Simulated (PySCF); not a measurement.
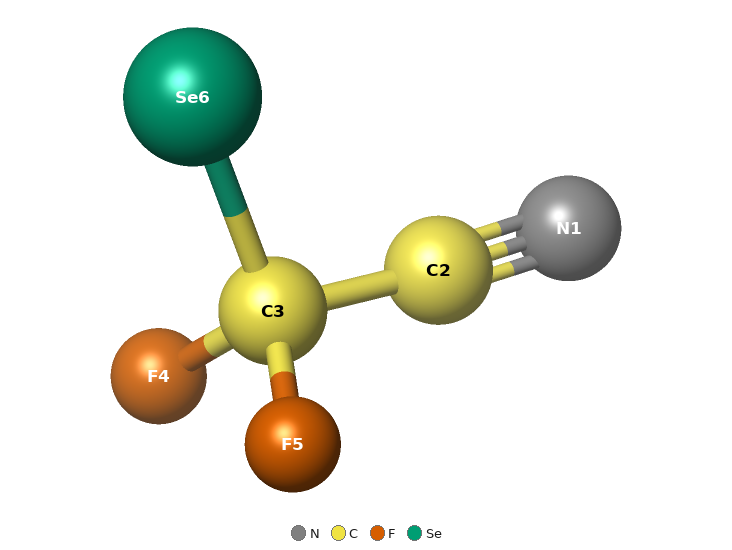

State: charge −1, singlet. The computed structure is the end point of a GFN2-xTB optimisation. No frequency run is at hand to confirm it as a minimum. Level of theory: delta-SCF UKS SCAN, pcX-2 on the ionised atom, pcseg-1 elsewhere, spin-free X2C (PySCF 2.14.0).

Give the core-electron binding energies (to vacuum) of N1 1s, C2 1s, C3 1s, F4 1s.

| atom | level | binding energy (eV) |
| --- | --- | --- |
| N1 | 1s | 400.2 |
| C2 | 1s | 287.6 |
| C3 | 1s | 291.4 |
| F4 | 1s | 688.4 |

The geometry is semi-empirical. Around Se such bond lengths and angles can be off by a tenth of an ångström or more and by several degrees, and values that hang on the shape move with them.

Timing: the PySCF run behind this (6 atoms in its input) took 22 s on one thread of Intel Xeon Platinum 8488C, with a peak memory of 0.48 GiB. The host was shared, so the time is rough.
